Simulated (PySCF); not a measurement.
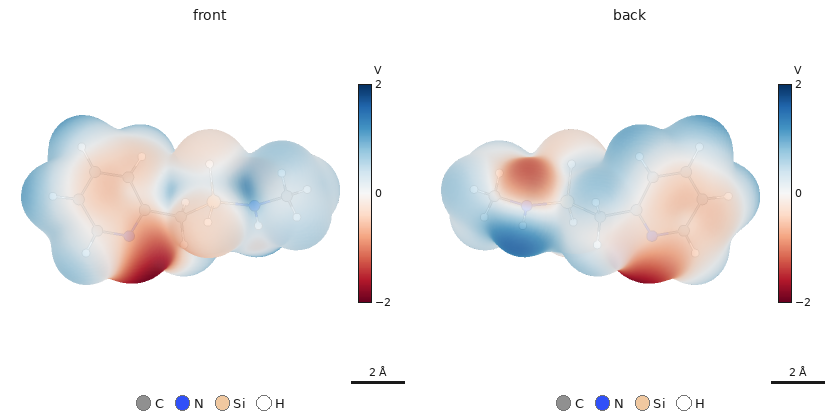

*C₇H₁₂N₂Si. The electrostatic potential painted on the density surface at 0.002 e/bohr³, seen from the front and from behind; the colour scale runs from red (negative) to blue (positive).*

Geometry: GFN2-xTB.

All numbers below come from PySCF, PBE0/pcSseg-1, SCF density, gas phase, non-relativistic.

Input file:

```
{"job": {"kind": "nmr", "xc": "PBE0", "basis": "pcSseg-1"}, "charge": 0, "multiplicity": 1}
C      4.137379     0.294591     0.233184
N      2.886701    -0.403694     0.403527
Si     1.366274     0.356938     0.162341
C      0.077465    -1.013841     0.467955
C     -1.259668    -0.482112     0.120496
C     -1.745907    -0.539667    -1.186651
C     -2.982272     0.006418    -1.468935
C     -3.702475     0.600685    -0.442008
C     -3.134867     0.613153     0.820362
N     -1.952899     0.091785     1.098181
H      4.033568     0.994718    -0.591703
H      4.935539    -0.411386    -0.003225
H      4.427712     0.860631     1.124619
H      2.959838    -1.125671     1.105064
H      1.355764     0.793656    -1.239668
H      1.054684     1.509721     1.020840
H      0.084683    -1.301377     1.516943
H      0.310482    -1.886779    -0.138457
H     -1.154980    -1.009408    -1.958751
H     -3.383764    -0.028233    -2.472073
H     -4.673071     1.037398    -0.618548
H     -3.650599     1.061859     1.660296
```

Run with:

```sh
OMP_NUM_THREADS=1 python probes_run.py task.json out
```

Question: Where is the surface potential most negative and most positive?

Answer: The most negative region (about −1.8 V, or −42 kcal/mol for a unit charge) lies over N10, the most positive (about +1.5 V, or +35 kcal/mol for a unit charge) over H14. N10 is a likely acceptor of a hydrogen bond.

Question: How polar is the molecule by this calculation?

Answer: Its dipole moment is 1.21 D.

Timing: the PBE0/pcSseg-1 NMR shielding run behind this (22 atoms in its input) took 2.1 min of wall time on one thread of Arm Neoverse N1, with a peak memory of 1.1 GiB. The host was shared with other jobs.
